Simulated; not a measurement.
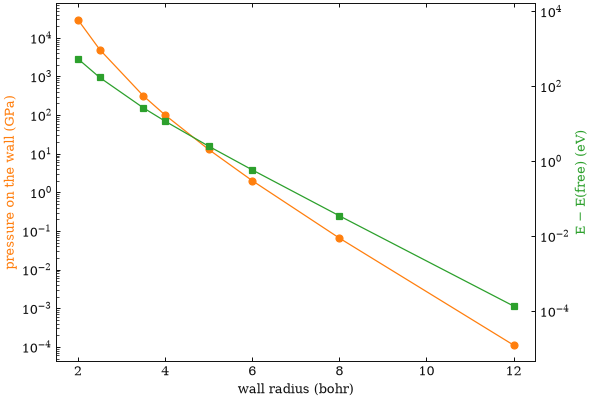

The neutral darmstadtium atom in the configuration [Rn] 5f14 6d9 7s1. It is put inside a hard spherical wall of varying radius. Theory: scalar-relativistic Kohn-Sham, PBE, spin-unpolarised, spherical densities, point nucleus (computed with the in-house radial solver). The plot shows the pressure on the wall (left axis) and the energy above the free species (right axis).

Q: Read the pressure and the energy cost of confinement.

A: The pressure grows from 0.00011 GPa at 12 bohr through 13 GPa at 5 bohr to 30000 GPa at 2 bohr, and the energy above the free species from 0.000136 eV through 2.53 eV to 544.7 eV. The pressure is −dE/dV with V = 4πR³/3.

Timing: 11 timed runs behind this took 0.33 to 0.38 s of wall time each (median 0.36 s), on one thread (processor not recorded).
